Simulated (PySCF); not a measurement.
Single-point calculation, with input and output: GaNH₄

System: GaNH₄ (GaH2(NH2)), SMILES [H][Ga]([H])[NH2].
Method: CASSCF/def2-SVP, RHF (PySCF 2.14.0).

The geometry comes from this level: GFN2-xTB.

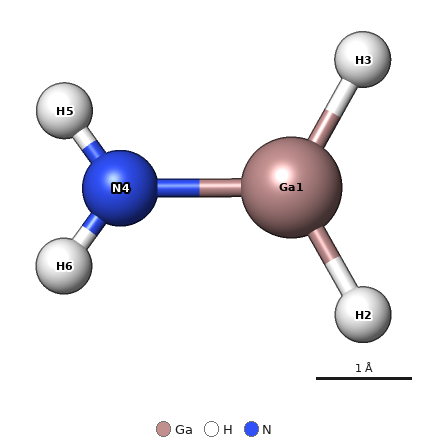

*The input geometry (ball-and-stick view, seen at a tilt; atoms are numbered from 1 in the order of the input). Sticks mark near contacts.*

Bond lengths as drawn: Ga–H 1.55 Å, Ga–N 1.80 Å and H–N 1.01 Å.

### Results in brief

- outcome: converged
- total energy: −1979.781678 hartree
- SCF energy: −1979.738169 hartree
- CASSCF energy: −1979.781678 hartree
- correlation energy: −0.043509 hartree
- basis functions: 66
- HOMO of the SCF reference: −10.72 eV
- LUMO of the SCF reference: 2.20 eV
- hardware: 1 thread of Arm Neoverse V1, 24 GiB of memory available, shared host
- wall time: 5.1 s
- peak memory: 0.2 GiB

### Input (run.py)
```python
import numpy
from pyscf import gto, scf, mp, mcscf

mol = gto.M(
    atom=[
    ('Ga', (0.424050, 0.733460, 0.007650)),
    ('H', (1.890040, 0.754090, 0.501460)),
    ('H', (-0.291350, 2.018260, -0.474150)),
    ('N', (-0.478200, -0.825800, -0.001250)),
    ('H', (-1.435720, -0.951110, -0.308080)),
    ('H', (-0.108820, -1.728900, 0.274370)),
],
    basis='def2-svp',
    charge=0,
    max_memory=1860,
    verbose=3,
)

hf = scf.RHF(mol)
hf.conv_tol = 1e-10
hf.kernel()
if not hf.converged:
    hf = hf.newton().run(hf.mo_coeff, hf.mo_occ)

pt = mp.MP2(scf.addons.convert_to_uhf(hf)).run()
noons, natorbs = mcscf.addons.make_natural_orbitals(pt)
print('natural occupations', numpy.round(noons[:40], 4))
cas = mcscf.CASSCF(hf, 4, 4)
cas.fix_spin_(ss=0.0)
cas.natorb = True
cas.kernel(natorbs)
e_tot = cas.e_tot
print('E = %.10f Eh' % e_tot)
```

Command:
```bash
OMP_NUM_THREADS=1 python run.py
```

### The program's output
```
converged SCF energy = -1979.73816870967
E(UMP2) = -1980.18042602677  E_corr = -0.442257317103534
E(SCS-UMP2) = -1980.16213730479  E_corr = -0.423968595126872
natural occupations [2.     2.     2.     2.     2.     1.9998 1.9993 1.9988 1.9986 1.9986
 1.9897 1.9896 1.9896 1.9894 1.9892 1.9825 1.9764 1.9747 1.966  1.962
 1.9601 0.028  0.0263 0.0213 0.0171 0.0148 0.0145 0.0116 0.0114 0.0106
 0.0092 0.0083 0.0071 0.0066 0.006  0.0054 0.005  0.0043 0.0038 0.0037]
CASSCF energy = -1979.78167768404
CASCI E = -1979.78167768404  E(CI) = -5.33437164190423  S^2 = 0.0000000
E = -1979.7816776840 Eh
```

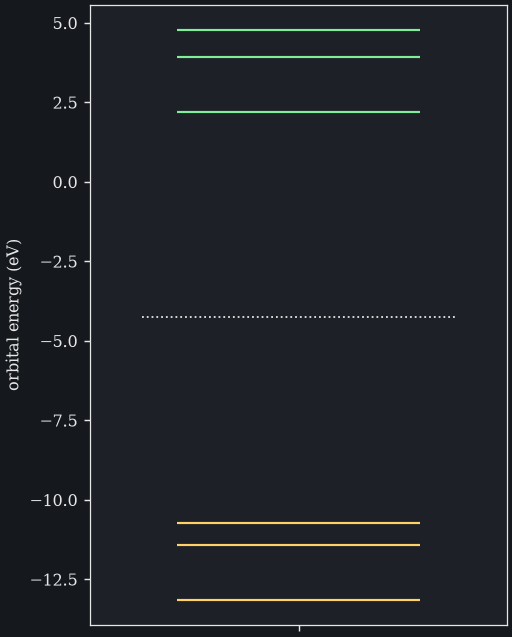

*Orbital energies near the frontier (SCF reference); the dotted line parts filled from empty levels, and levels within 0.02 eV of each other stand side by side.*

Highest filled −10.72 eV, lowest empty 2.20 eV, 12.92 eV apart.
